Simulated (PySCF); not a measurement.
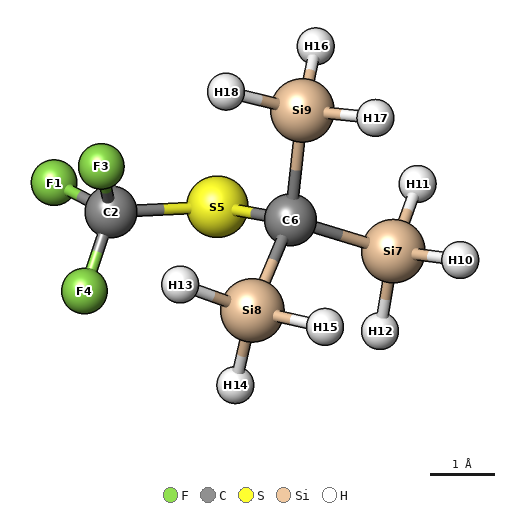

Starting structure of C2H9F3SSi3. Style: ball-and-stick. Shown face on.

The start comes from GFN2-xTB. Its atoms were then displaced at random by about 0.01 Å.

Computed with PBE0-D3(BJ)/def2-SVP geometry optimisation, gas phase (PySCF 2.14.0, density-fitted response routines).

```xyz
18

F     3.7123   -0.4481    0.1334
C     2.4850   -0.0819   -0.3336
F     2.3669    1.2470   -0.2127
F     2.5295   -0.3263   -1.6526
S     1.2155   -1.0198    0.5577
C    -0.3751   -0.1567    0.1912
Si   -1.6287   -1.5336    0.6563
Si   -0.4920    0.2715   -1.6723
Si   -0.5252    1.3532    1.3851
H    -2.9746   -0.9664    0.4769
H    -1.4487   -1.9261    2.0602
H    -1.4262   -2.6865   -0.2083
H     0.3470    1.3932   -2.0052
H    -0.1857   -0.9141   -2.4471
H    -1.9008    0.6592   -1.8775
H    -0.1709    0.9140    2.7194
H    -1.9125    1.8064    1.3028
H     0.3568    2.4271    0.9406
```

Question: Where does the relaxation end?

Answer: Over 10 geometry steps the energy falls by 0.244 eV. The largest move after the best rigid fit is that of F3, 0.54 Å. Largest moves by element: F 0.54 Å, H 0.27 Å, C 0.14 Å, Si 0.12 Å, S 0.10 Å. Near-neighbour distances that change, for instance: Si8–H13 1.440 → 1.491 Å, Si8–H14 1.449 → 1.490 Å, Si7–H12 1.455 → 1.493 Å, F1–C2 1.363 → 1.326 Å. Among the angles between lasting bonds that change: Si7–C6–Si8 110.9° → 105.8°, S5–C6–Si8 110.5° → 114.8°, S5–C6–Si9 108.0° → 112.1°. The run took 6.6 min on 1 thread of Arm Neoverse N1, on a shared host.

Step by step:

```
step  E − E(0), eV
   0        0.0000
   1       -0.2208
   2       -0.2334
   3       -0.2394
   4       -0.2406
   5       -0.2415
   6       -0.2421
   7       -0.2426
   8       -0.2431
   9       -0.2435
  10       -0.2438
```

The structure at the end:

```xyz
18

F     3.7257   -0.6319    0.0436
C     2.5634   -0.0516   -0.2205
F     2.5850    1.1843    0.2735
F     2.4462    0.0649   -1.5446
S     1.2772   -1.0914    0.5142
C    -0.2782   -0.1990    0.1614
Si   -1.6166   -1.4737    0.6525
Si   -0.5805    0.1863   -1.6838
Si   -0.4911    1.3399    1.2684
H    -2.9458   -0.7989    0.6264
H    -1.3301   -1.9854    2.0262
H    -1.5993   -2.6111   -0.3146
H     0.1484    1.4167   -2.1046
H    -0.1759   -0.9830   -2.5145
H    -2.0481    0.4321   -1.8426
H    -0.1730    0.9678    2.6781
H    -1.9163    1.7858    1.1745
H     0.3815    2.4604    0.8208
```

The end point in the same view:

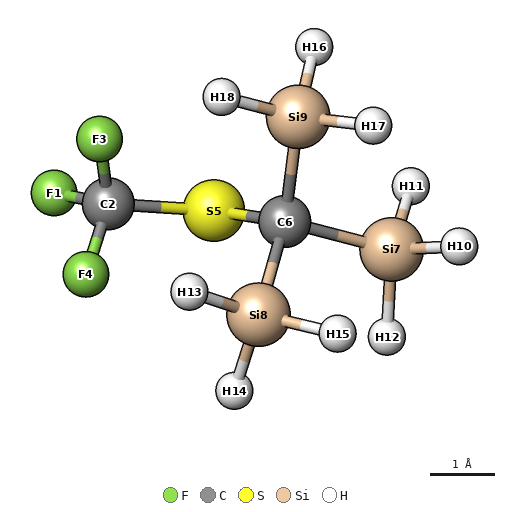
